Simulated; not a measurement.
# Does disorder add resistance in series? Ir(111) layers with 75 % Os

Two lengths of the disordered region are known. What area resistance does the third give?

**Method.** Plane waves with PAW datasets at their recommended cutoffs (420 eV for most), Fermi-Dirac smearing; ballistic transmission by layer matching. The area resistance is RA = A (h/2e²)(1/T − 1/N), with T the zone-mean transmission per spin and N the lead's channels, both averaged over a few energies near the Fermi level; for magnets each spin is taken apart, with h/e², and the two conduct in parallel. Lateral cell 2x2, PBE, a fresh random draw for each length.

Results; the value marked ? is to be predicted:

| length (Å) | channels N | RA (fΩ m²) |
| --- | --- | --- |
| 8.87 | 6.047 | 0.337 |
| 17.7 | 6.060 | 0.466 |
| 26.6 | 6.060 | ? |

**Fit on the rows shown.**

Ohm's law makes RA linear in the length: the slope is (0.466 − 0.337)/(17.7 − 8.87) = 0.0145 fΩ m² per Å, or 15 µΩ cm. Then 0.466 + 0.0145 × 8.87. Predicted: 0.595 fΩ m².

Check against the run:

0.644 fΩ m², so the prediction is 7.6 % too low. The three lengths together give 17 µΩ cm. The two increments are 0.13 and 0.18 fΩ m²; with one draw for each length, their difference can't be told from scatter.

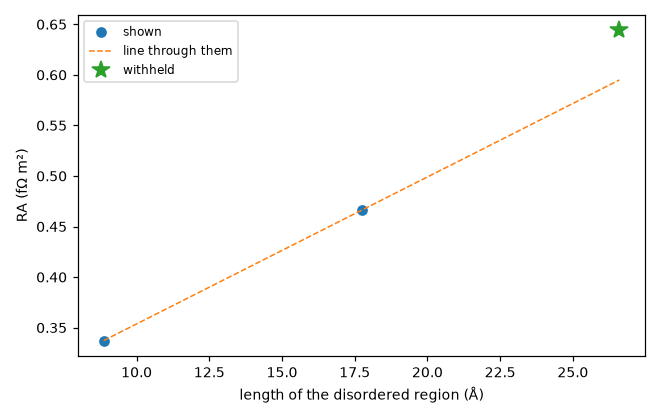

Area resistance against length.

Caveats: The scatterers repeat sideways with the small cell. The slope is a raw one; a model of isotropic scattering puts it 1.04 times the bulk value over these lengths. Atoms sit unrelaxed on the host's lattice, and the pair may not mix at random in practice. Spin-orbit coupling is left out, which matters for Ir and Os.

Wall times in the study that this comes from, which may hold more runs than are used here (SCF and transmission, PBE, k-mesh 5×5×1, cutoff 420 eV), all on 8 threads of Intel Xeon Platinum 8223CL at 3.00GHz (Skylake/Cascade Lake), shared host:

| formula | atoms | wall time |
| --- | --- | --- |
| Ir7Os3 | 40 | 2.4 min |
| Ir4Os3 | 56 | 4.4 min |
| IrOs | 72 | 7.2 min |
